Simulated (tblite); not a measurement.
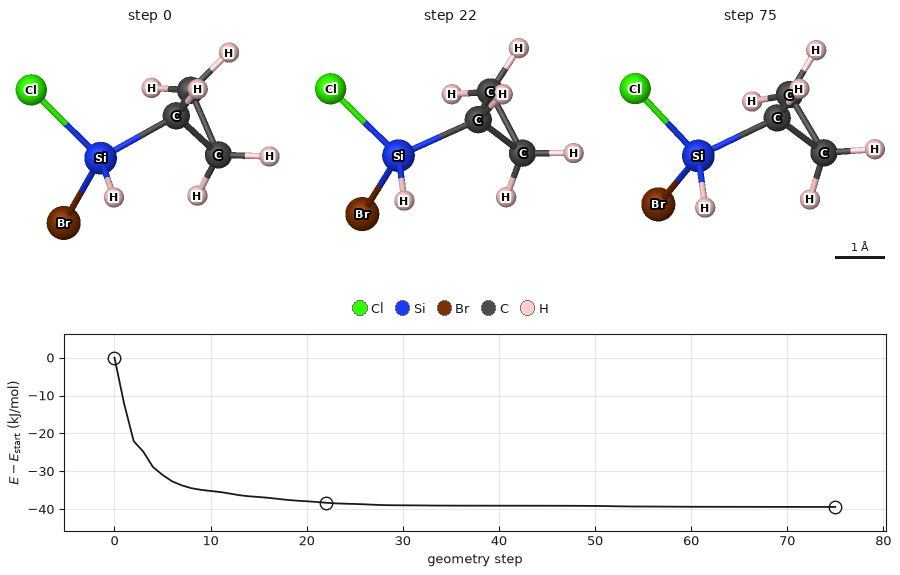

Frames of a relaxation of C3H6BrClSi, marked on the history of the run. A ball-and-stick model, seen from a free direction.

These are results of tblite, GFN2-xTB geometry optimisation, gas phase, not measurements. 

**Describe the path.**

The atom that moves furthest after the best rigid fit is the Br atom (0.40 Å). By element the largest moves are Br 0.40 Å, H 0.34 Å, Cl 0.16 Å, C 0.13 Å, Si 0.10 Å. Some distances before and after: Cl–Si 2.097 → 2.018 Å, Br–Si 2.263 → 2.217 Å, C–H 1.117 → 1.080 Å, C–Si 1.840 → 1.877 Å. Among the angles between lasting bonds that change: Si–C–C 112.1° → 121.0°, C–C–H 111.5° → 118.8°, C–Si–H 106.6° → 113.8°. The energy falls by 39.4 kJ/mol in 75 geometry steps. From step 0 to 22: an H atom moves most (0.23 Å), energy −38.3 kJ/mol. From step 22 to 75: the Br atom moves most (0.25 Å), energy −1.11 kJ/mol.

```
step  E − E(0), kJ/mol
   0              0.00
   1            -12.13
   2            -22.06
   3            -24.83
   4            -28.87
   5            -30.97
   6            -32.67
   7            -33.73
   8            -34.48
   9            -34.92
  10            -35.20
  13            -36.32
  17            -37.29
  20            -37.93
  24            -38.57
  27            -38.85
  31            -39.01
  34            -39.07
  37            -39.09
  41            -39.10
  44            -39.11
  48            -39.13
  51            -39.20
  54            -39.31
  58            -39.36
  61            -39.39
  65            -39.40
  68            -39.41
  72            -39.42
  75            -39.43
```

Cost: the GFN2-xTB geometry optimisation behind this (12 atoms in its input) took 0.85 s of wall time on one thread of Arm Neoverse N1, with a peak memory of 0.18 GiB. The host was shared with other jobs, which can slow a run.
